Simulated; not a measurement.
System: GaS/GaS/GaS (GaSe type multilayer).

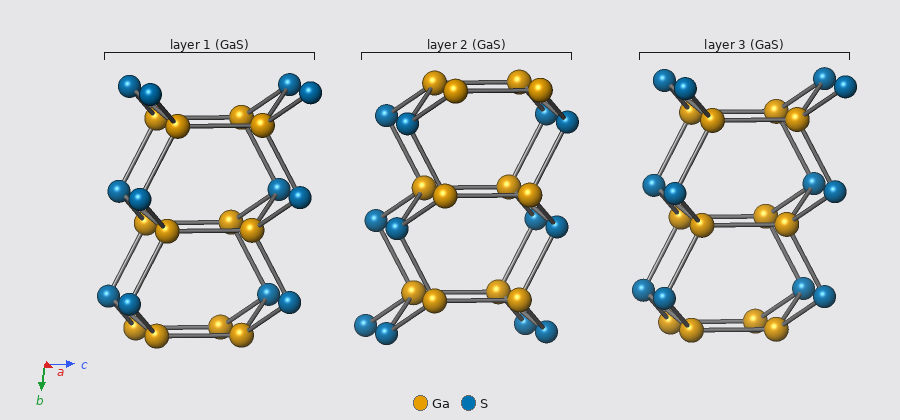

The structure (gallium orange, sulfur blue). 2×3×1 cells are drawn.

The cell holds 12 atoms: 6 Ga and 6 S. Its edges and angles: a = 3.593 Å, b = 3.593 Å, c = 63.400 Å, α = 90.0°, β = 90.0°, γ = 120.0°. Regions: layer 1 (GaS), 4 atoms (2 Ga and 2 S); layer 2 (GaS), 4 atoms (2 Ga and 2 S); layer 3 (GaS), 4 atoms (2 Ga and 2 S). Vacuum lies along c.

```xyz
12
Lattice="3.5929 0.0000 0.0000 -1.7964 3.1115 0.0000 0.0000 0.0000 63.4000" Properties=species:S:1:pos:R:3
Ga    0.0000    2.0743   25.1973
Ga    0.0000    2.0743   22.7479
S     1.7964    1.0372   26.2841
S     1.7964    1.0372   21.6569
Ga    1.7964    1.0372   32.9241
Ga    1.7964    1.0372   30.4759
S     0.0000    2.0743   34.0103
S     0.0000    2.0743   29.3897
Ga    0.0000    2.0743   40.6521
Ga    0.0000    2.0743   38.2027
S     1.7964    1.0372   41.7431
S     1.7964    1.0372   37.1159
```

The structure was relaxed with PBE-D3(BJ). The runs that relaxed it are not among those shown.

Gaps computed with an electronic-structure code without a self-energy: PBE 1.87 eV, PBE+SOC 1.87 eV and HSE06 2.58 eV.

Q: What gap should G0W0 on PBE give (6×6×1 mesh, 942 empty bands, screening to 70 eV, PAW set soft_1 files)?

About 2.71 eV: on its mesh the run moves the gap from 1.88 eV by +0.84 eV. Among the scalar-relativistic levels given, HSE06 is nearest (−0.13 eV). Bands and cutoff are finite, so the gap is not at the basis limit. The miss can reach some tenths of an eV and take either sign; the mesh is an error of its own. The mesh in the plane is coarse for a sheet; gap and any exciton binding can still move on denser ones. The many-body steps are scalar-relativistic: spin-orbit coupling is not in them.

Measured cost of this study's runs, whether or not they are used above (GaS, 12 atoms, k-mesh 6×6×1, cutoff 420 eV), all on 1 × NVIDIA H100 80GB HBM3 (shared by up to 6 runs) with 3 threads of AMD EPYC 7R13 (Zen 3), shared host:

| run | level | empty bands | screening cutoff | frequencies | wall time |
| --- | --- | --- | --- | --- | --- |
| SCF and bands | PBE | – | – | – | 10 s |
| G0W0 | PBE | 942 | 70 eV | contour deformation | 96 s |
| SCF and bands | HSE06 | – | – | – | 91 s |
| SCF and bands | PBE, spin-orbit | – | – | – | 8.4 s |

[Paths, hosts, dates, memory and timing lines, banners, echoed tables and standing remarks are left out of the program output.]

[Logs are printed without paths, hosts, clocks, repeated set-up lines and the standing remarks that a program may print on its own settings, such as how far it seeks lower states.]

[Runs of the session that timed out or met a known fault of the program may be left out.]

[Cells called generated may have been cut or substituted from an entry of the Crystallography Open Database or the Materials Project.]

[Hosts, paths, dates, database ids (printed as entryN), source tags and the programs' standing remarks are cut or masked in the printed files.]
